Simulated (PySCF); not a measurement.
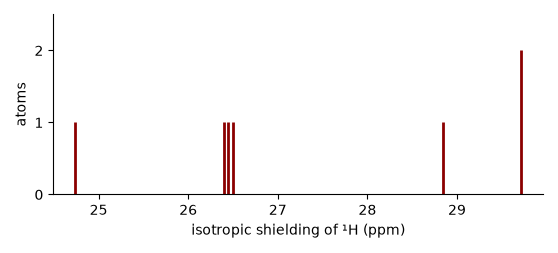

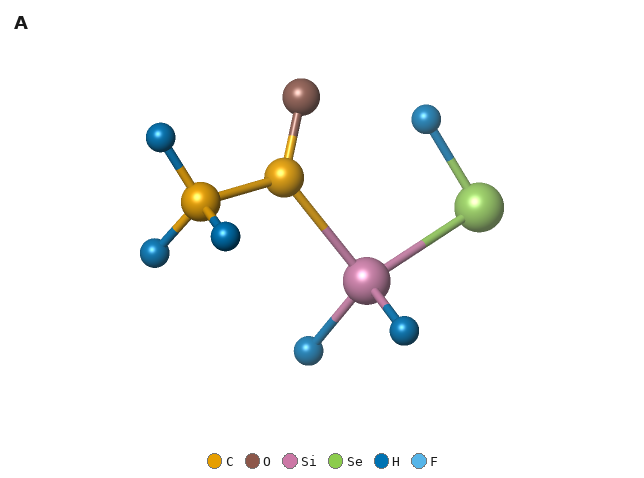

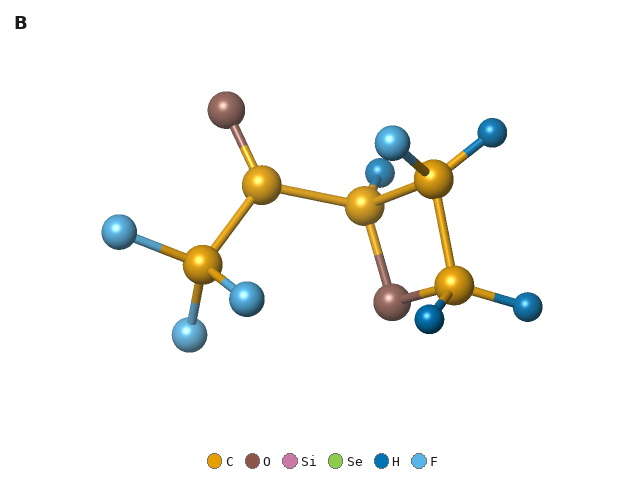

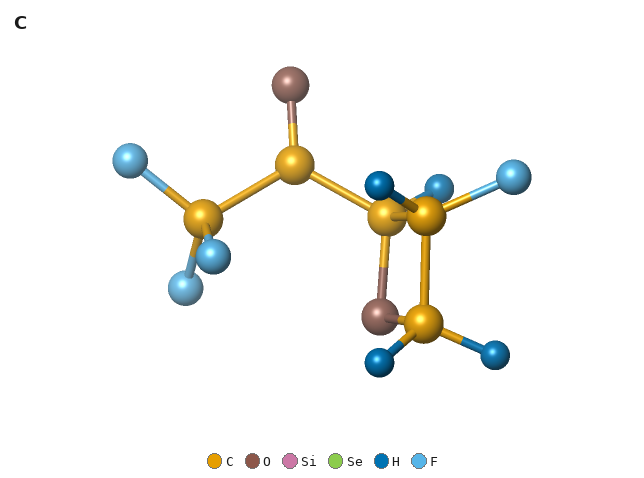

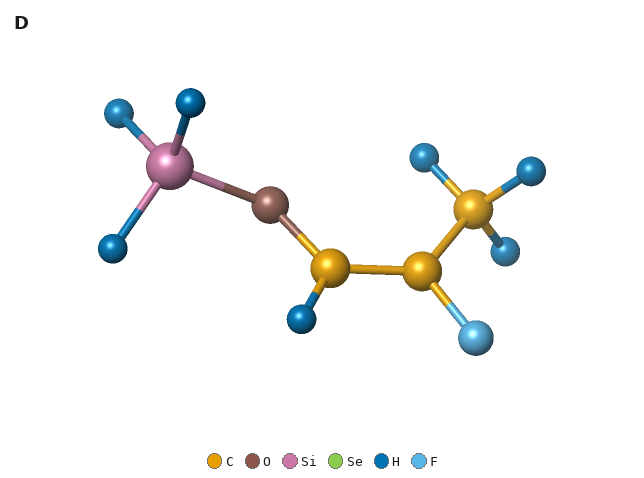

The sticks are computed shieldings of one of the molecules, for one fixed geometry (PBE0-D3(BJ)/def2-SVP) without averaging over rotations. Low shielding means a high chemical shift. Method: GIAO ωB97X-D/pcSseg-2 NMR shielding, non-relativistic, gas phase (PySCF 2.14.0).

Which molecule gives this pattern?

D, `C/C(F)=C\O[SiH3]`. Its 7 H atoms give lines at 24.74, 26.40, 26.44, 26.50, 28.85, 29.71 (2 atoms) ppm.

Run times: 4 timed runs behind this (wB97X-D/pcSseg-2 NMR shielding; inputs of 11 to 15 atoms) needed 60 s to 3.4 min of wall time each, on one thread of Arm Neoverse V1 or Arm Neoverse V2. The hosts were shared with other jobs.
